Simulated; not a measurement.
## BiN (model cell, started as rocksalt type), mode at Γ of 204.1i cm⁻¹, pattern of space group no. 107: energy from the parent against largest atomic shift, fitted and tested on a withheld row

System: BiN (model cell, started as rocksalt type), mode at Γ of 204.1i cm⁻¹, pattern of space group no. 107, 1 Bi and 1 N in the cell. Cell as run: a = 3.593, b = 3.593, c = 3.593 Å, angles 60.0, 60.0, 60.0°, 2 atoms. From the study “BiN (model cell, started as rocksalt type): following an unstable mode”.

Method: DFT PBEsol, scalar-relativistic, plane waves, PAW. Settings shared by all rows: cutoff 420 eV. Each path keeps the symmetry of its pattern, so a lower phase may lie along a pattern not tried.

The table, with one value held back:

```
largest atomic shift (Å)  energy from the parent (meV/atom)
                       0                               0.00
                    0.04                              -0.91
                    0.08                              -3.50
                    0.14                              -9.69
                    0.22                             -18.22
                    0.32                             -15.61
                    0.45                                  ?
```

Q: What energy from the parent should the row at largest atomic shift = 0.45 Å hold? Fit a suitable law to the other rows.

**Law.** Measured from the parent, where it is zero, the energy is expanded in even powers of the amplitude, as for a mode whose two signs are alike. In symbols, E = c2 u² + c4 u⁴ + c6 u⁶, with energy from the parent in meV/atom.

**Fit.** Least squares on 5 rows gives c2 = -573.716, c4 = 4041.14 and c6 = 711.66.

```csv
largest atomic shift (Å),computed,fit,computed − fit
0.04,-0.91,-0.908,-0.002
0.08,-3.50,-3.506,0.006
0.14,-9.69,-9.687,-0.003
0.22,-18.22,-18.221,0.001
0.32,-15.61,-15.610,0.000
```

The quadratic term is negative, so the parent is unstable along this mode; the fit's minimum lies at u = 0.264 Å, 20.1 meV/atom down.

**Prediction.** At largest atomic shift = 0.45 Å the law predicts 55.444 meV/atom. The computed value is 52.84 meV/atom, 2.604 below the prediction (4.7 % of it). The row lies beyond the fitted rows, so this is an extrapolation. The miss is 810 times the rms residual of the fit, 0.003.

So the prediction fails: the law follows the fitted rows but not this one.

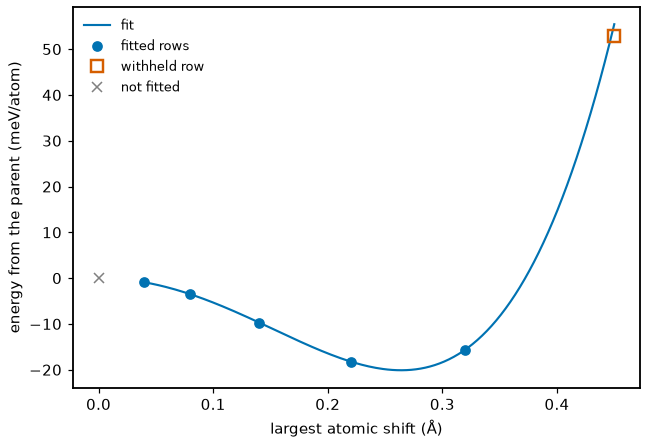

The rows, the fitted law and the withheld row.

Measured cost of this study's runs, whether or not they are used above (PBEsol, BiN, 2 atoms, cutoff 420 eV), all on 4 threads of Arm Neoverse V1, shared host:

| run | k-mesh | q-mesh | runs | wall time |
| --- | --- | --- | --- | --- |
| SCF | 6×6×6 | – | 1 | 0.9 s |
| cell relaxation | 8×8×8 | – | 1 | 1.9 s |
| cell relaxation | 10×10×10 | – | 1 | 2 s |
| cell relaxation | 12×12×12 | – | 1 | 3.2 s |
| DFPT phonons | 12×12×12 | – | 1 | 6.1 s |
| DFPT phonons | 12×12×12 | 4×4×4 | 1 | 3.6 min |
| SCF | 12×12×12 | – | 7 | 0.7 to 2 s each |

[Logs are printed without paths, hosts, clocks, repeated set-up lines and the standing remarks that a program may print on its own settings, such as how far it seeks lower states.]

[Hosts, paths, dates, database ids (printed as entryN), source tags and the programs' standing remarks are cut or masked in the printed files.]
